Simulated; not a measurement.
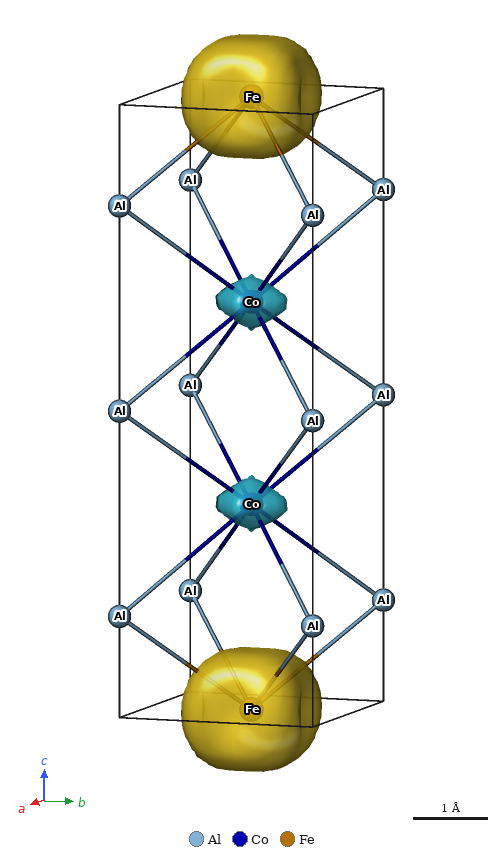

Al$_{3}$FeCo$_{2}$. Isosurfaces of the magnetisation density (up minus down) at +0.015 (yellow) and −0.015 e/Å³ (cyan), seen slightly off an axis. Sticks mark near contacts.

Space group P4/mmm; a structure generated by program, which may or may not match a known phase; changed on purpose from its base cell (volume × 0.94, shape and atoms relaxed); computed pressure about 13 GPa in this cell; spin-polarised.

Method: DFT PBE, scalar-relativistic, plane waves, PAW.

Core electrons are frozen (PAW), and the valence fields are smoothed inside the atomic spheres.

```cif
data_structure
_symmetry_space_group_name_H-M 'P 1'
_symmetry_Int_Tables_number 1
_cell_length_a 2.7973
_cell_length_b 2.7973
_cell_length_c 8.4119
_cell_angle_alpha 90.000
_cell_angle_beta 90.000
_cell_angle_gamma 90.000
_cell_volume 65.82
loop_
_atom_site_label
_atom_site_type_symbol
_atom_site_fract_x
_atom_site_fract_y
_atom_site_fract_z
_atom_site_occupancy
Al1 Al 0.00000 0.00000 0.83495 1
Al2 Al 0.00000 0.00000 0.16505 1
Al3 Al 0.00000 0.00000 0.50000 1
Co1 Co 0.50000 0.50000 0.33471 1
Co2 Co 0.50000 0.50000 0.66529 1
Fe1 Fe 0.50000 0.50000 0.00000 1
```

Q: Where is the spin, and how is it ordered?

A: The largest spin moments sit on Fe: +0.3 μB in one cell of 6 atoms: parallel main moments, as they must be, since the calculation's own cell holds one magnetic site. The cell of the calculation (6 atoms) carries 0.3 μB of net spin moment.

Run time: a run of the PBE fixed-volume relaxation behind this (6 atoms in its input) needed 55 s of wall time on 4 threads of Arm Neoverse V1, with a peak memory of 0.79 GiB. Command: `dft run input.yaml --threads 4 --pin off --max-ram 8192MiB --backend cpu --events-out ev --progress --plain --runs-dir out`. The host was shared, and the program was a development build.
